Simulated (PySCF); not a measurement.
**NMR shielding calculation, with input and output: C3H12PSi (charge +1)**

C3H12PSi, charge +1, SMILES CC(C)[SiH2][PH3+], computed with common gauge origin PBE0/ANO-RCC-VDZP NMR shielding, non-relativistic, gas phase (PySCF 2.14.0).

Some settings of this run were made unusual or wrong on purpose. The geometry comes from this level: GFN2-xTB. Figures and captions count atoms from 1; the log counts them from 0 in places.

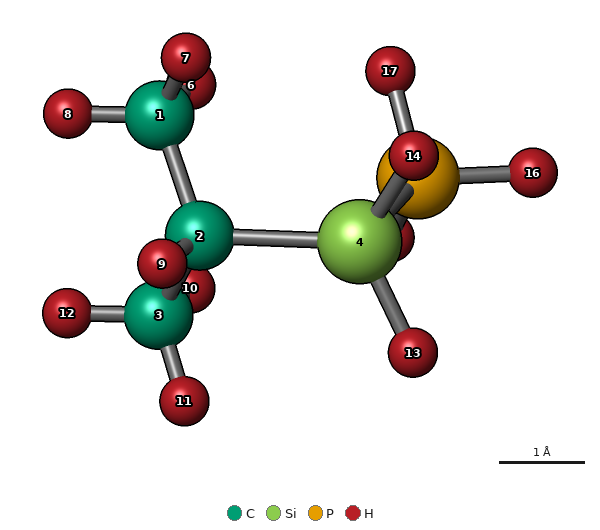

Figure 1. The structure (ball-and-stick view, seen at a tilt; atoms are numbered from 1 in the order of the input).

Outcome:

| quantity | value |
| --- | --- |
| outcome | converged |
| total energy | −751.454978 hartree |
| HOMO | −12.88 eV |
| LUMO | −5.45 eV |
| isotropic shielding, C | −407.5 to 640.1 ppm |
| isotropic shielding, Si | 716.3 ppm |
| isotropic shielding, P | 1570.9 ppm |
| isotropic shielding, H | −2574.8 to 2342.6 ppm |
| hardware | 1 CPU thread, shared host |
| wall time | 10 s |
| peak memory | 0.72 GiB |

What went wrong:

Some settings of this run were drawn to be unusual or wrong; see gauge = [0, 0, 50]. It converged; results that depend on the unusual settings are not reference values.

Input file:
```
{"job": {"kind": "nmr", "xc": "PBE0", "basis": "ANO-RCC-VDZP", "pop": false, "gauge": [0, 0, 50], "scf": {"max_cycle": 52}}, "charge": 1, "multiplicity": 1}
C     -0.978008     0.985823     1.209161
C     -1.024767    -0.361992     0.481750
C     -1.389101    -0.160015    -0.992849
Si     0.627369    -1.305643     0.664737
P      2.134842     0.195825    -0.390830
H     -0.237122     1.646950     0.757123
H     -0.743942     0.868742     2.264500
H     -1.945103     1.477049     1.135150
H     -1.815231    -0.963879     0.942718
H     -0.656112     0.475892    -1.491510
H     -1.452518    -1.104959    -1.526962
H     -2.356107     0.331287    -1.068432
H      0.836704    -2.477433    -0.185992
H      1.240513    -1.349792     1.992431
H      1.979295     0.508806    -1.722631
H      3.449469    -0.215956    -0.423425
H      2.322819     1.461325     0.118267
```

The first line tells a small driver script what to run in PySCF; the rest is the geometry in Å.

Command:
```bash
OMP_NUM_THREADS=1 python <driver script> task.json out
```

Output:
```
final grid: 121944 points
cycle   1  E = -751.4085900757  dE =  3.846e-01  |g| = 3.846e-01  |ddm| = 5.090e+00
cycle   2  E = -751.3996158824  dE =  8.974e-03  |g| = 4.368e-01  |ddm| = 9.324e-01
cycle   3  E = -751.4543521313  dE = -5.474e-02  |g| = 4.722e-02  |ddm| = 5.229e-01
cycle   4  E = -751.4548568519  dE = -5.047e-04  |g| = 2.129e-02  |ddm| = 6.655e-02
cycle   5  E = -751.4549735327  dE = -1.167e-04  |g| = 3.853e-03  |ddm| = 2.386e-02
cycle   6  E = -751.4549773373  dE = -3.805e-06  |g| = 8.547e-04  |ddm| = 4.420e-03
cycle   7  E = -751.4549775431  dE = -2.058e-07  |g| = 2.285e-04  |ddm| = 1.220e-03
cycle   8  E = -751.4549775601  dE = -1.706e-08  |g| = 3.175e-05  |ddm| = 2.826e-04
cycle   9  E = -751.4549775604  dE = -2.906e-10  |g| = 7.860e-06  |ddm| = 4.488e-05
converged SCF energy = -751.4549775604

GIAO shielding tensors (ppm)
atom      isotropic    diamagn.    paramagn.     s11        s22        s33       span
  0 C      640.059    1719.323   -1079.263   -207.217    858.710   1268.685   1475.903
  1 C      332.403    1002.789    -670.386   -764.441    396.728   1364.923   2129.365
  2 C     -407.453   -1565.965    1158.512  -1016.613   -709.895    504.150   1520.763
  3 Si     716.344    1773.099   -1056.755     50.364    719.059   1379.610   1329.246
  4 P     1570.861     482.090    1088.771   -292.278   2196.737   2808.125   3100.402
  5 H      119.301    -224.155     343.456   -768.654    108.866   1017.693   1786.348
  6 H     1205.992    4113.669   -2907.677     -3.350   1769.631   1851.695   1855.045
  7 H      222.199     572.491    -350.291   -740.298    300.672   1106.223   1846.521
  8 H      550.021    1880.857   -1330.835   -733.351    788.115   1595.299   2328.650
  9 H     -898.734   -2863.213    1964.478  -1556.287  -1406.777    266.861   1823.147
 10 H     -833.818   -2728.670    1894.853  -1553.013  -1300.626    352.186   1905.199
 11 H     -354.574   -1295.820     941.247  -1182.746   -549.942    668.967   1851.713
 12 H    -1148.492   -1821.491     672.999  -2715.641  -1761.347   1031.513   3747.154
 13 H     2342.634    3981.333   -1638.699    -87.967   3459.997   3655.871   3743.838
 14 H    -2574.764   -4505.064    1930.300  -3969.016  -3899.735    144.460   4113.476
 15 H     -267.765    -475.611     207.846  -2254.048   -425.798   1876.551   4130.599
 16 H      807.491    1326.344    -518.853  -1424.419   1193.450   2653.443   4077.862
```

Hardware: one thread of AMD EPYC 7R13. The machine was shared with other jobs.
